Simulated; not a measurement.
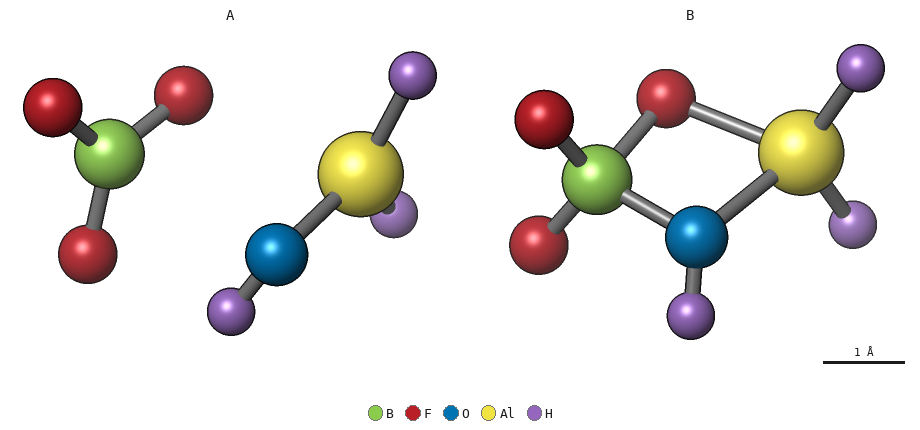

Two geometries of AlBH$_{3}$OF$_{3}$, drawn at one scale. One is the start of a relaxation, the other its converged end. A ball-and-stick model, seen face on.

These are results of RKS BLYP-D4/def2-SVP, not measurements. Settings: no spin polarisation; force threshold 0.03 eV/Å; at most 50 steps.

Which of the two is the end point?

Structure B is the relaxed one. The run was meant to prepare an end point of a later path (reaction) calculation, from a guessed geometry; whether the relaxed structure still is that end point isn't judged here. The largest move after the best rigid fit is that of the O atom, 0.57 Å. By element the largest moves are O 0.57 Å, B 0.51 Å, F 0.44 Å, Al 0.39 Å, H 0.20 Å. Among the contacts that change: B–O 2.596 → 1.531 Å, Al–F 2.483 → 1.868 Å, Al–B 3.116 → 2.578 Å, B–F 1.357 → 1.600 Å. New bonds form, among them: Al–F (2.48 → 1.87 Å), B–O (2.60 → 1.53 Å). Bond angles that change, for instance: F–B–F 119.8° → 107.3°, O–Al–H 119.9° → 109.2°, F–B–F 119.0° → 108.6°. Among other motions, torsion angles change about Al–O by about 45°. The energy falls by 101.4 kJ/mol in 10 accepted moves (11 points after the start). The largest force component goes from 0.77 to 0.014 eV/Å. The line search rejected the trial step at point 10 of the run, counted from 0.

A run of the BLYP-D4/def2-SVP relaxation behind this (9 atoms in its input) took 25 s on 2 threads of Arm Neoverse V2, with a peak memory of 0.16 GiB. Command: `dft run input.yaml --threads 2 --pin off --max-ram 3072MiB --backend cpu --events-out ev --progress --plain --runs-dir out`. The host was shared, and the program was a development build.
